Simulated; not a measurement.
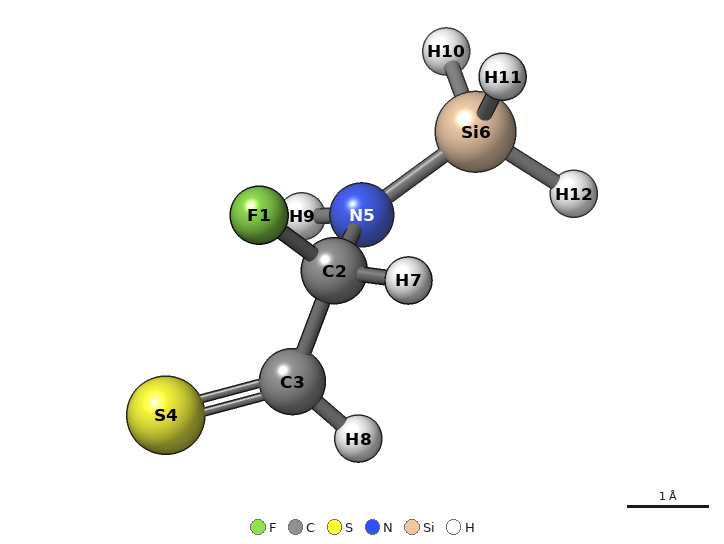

Orthographic view with a scale bar. Computed geometry: PBE-D4/def2-SVP optimisation. No frequency run is at hand to confirm it as a minimum.

Give an XYZ file in the frame of the picture: x to the right, y up, z towards the viewer, origin at the mean of the atomic positions.

```xyz
12
C2H6FNSSi
F   -1.41   0.31   1.54
C   -0.48  -0.37   0.77
C   -1.00  -1.75   0.38
S   -2.57  -2.16   0.26
N   -0.14   0.32  -0.43
Si   1.27   1.35  -0.67
H    0.44  -0.49   1.39
H   -0.19  -2.45   0.11
H   -0.89   0.30  -1.13
H    0.90   2.34  -1.73
H    1.60   2.03   0.63
H    2.48   0.58  -1.12
```

The run behind this (12 atoms in its input) took 53 s of wall time on 2 threads of AMD EPYC 7R13. The host was shared, and the program was a development build.
